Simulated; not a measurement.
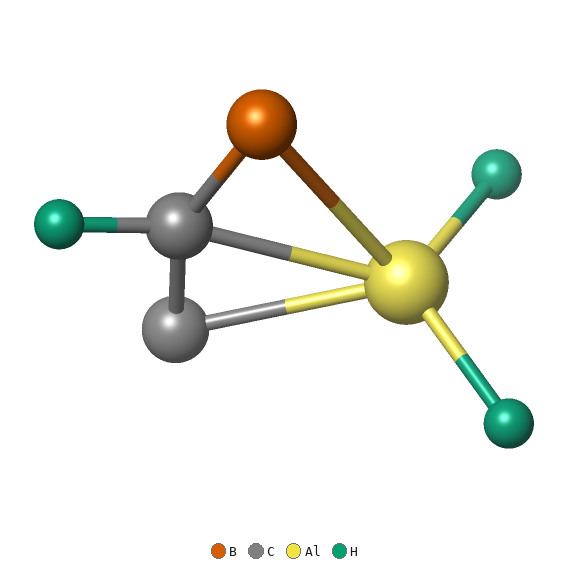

The picture shows the input geometry.

The calculation was set up as follows.

```yaml
crystal:
  periodic: [false, false, false]
  atoms:
    - {symbol: B, position_ang: [1.823506, 0.122230, 0.797721]}
    - {symbol: C, position_ang: [0.801978, -0.825416, 0.417370]}
    - {symbol: C, position_ang: [-0.381279, -1.143232, -0.082200]}
    - {symbol: Al, position_ang: [-0.247201, 0.847117, -0.173527]}
    - {symbol: H, position_ang: [1.293037, -1.760208, 0.510245]}
    - {symbol: H, position_ang: [-1.160879, 1.671279, 0.863614]}
    - {symbol: H, position_ang: [-0.053166, 1.481810, -1.639559]}
basis:
  gaussian: {orbitals: def2-SVPD}
total_charge: -1
hamiltonian: {xc: pbe, dispersion: d4}
relax: {f_tol: 0.03, max_steps: 250}
```

Command:

```sh
dft run in.yaml --threads 2 --pin off --events-out ev --progress --plain --max-ram 4352MiB
```

Output (its end):

```
mean field -9382.24322803 eV, -344.7910791172 hartree, gradient 2.4e-5 eV, S^2 0.000000; 1 other end points of the search recorded, 0 dependent functions left out
the calculation of the forces begins
reference -9382.24327950 eV, -344.7910810089 hartree; 17, 17 occupied and 91, 91 virtual orbitals, 918 factors
Total energy: -9382.41483279 eV, -344.7973854759 hartree
Atom 0 at     1.411824    -0.478876     0.624117 Å, force     0.002402     0.002542     0.000275 eV/Å
Atom 1 at     0.202742    -1.192999     0.145950 Å, force    -0.002700     0.006156    -0.001774 eV/Å
Atom 2 at    -0.986439    -1.169392    -0.375824 Å, force    -0.001027     0.000012    -0.000404 eV/Å
Atom 3 at    -0.106434     0.870611    -0.133815 Å, force    -0.003210     0.003172    -0.001347 eV/Å
Atom 4 at     2.446367    -0.898880     1.104655 Å, force     0.000317    -0.000984     0.000957 eV/Å
Atom 5 at    -0.997840     1.719961     0.925509 Å, force     0.001974    -0.005546     0.002392 eV/Å
Atom 6 at     0.105776     1.543156    -1.596928 Å, force     0.002244    -0.005353    -0.000100 eV/Å
Dipole moment:     0.397467    -0.036705     0.176514 e Å
```

A run of the calculation behind this (7 atoms in its input) took 30 s of wall time on 2 threads of Arm Neoverse V2. The host was shared with other jobs. The program was a development build.
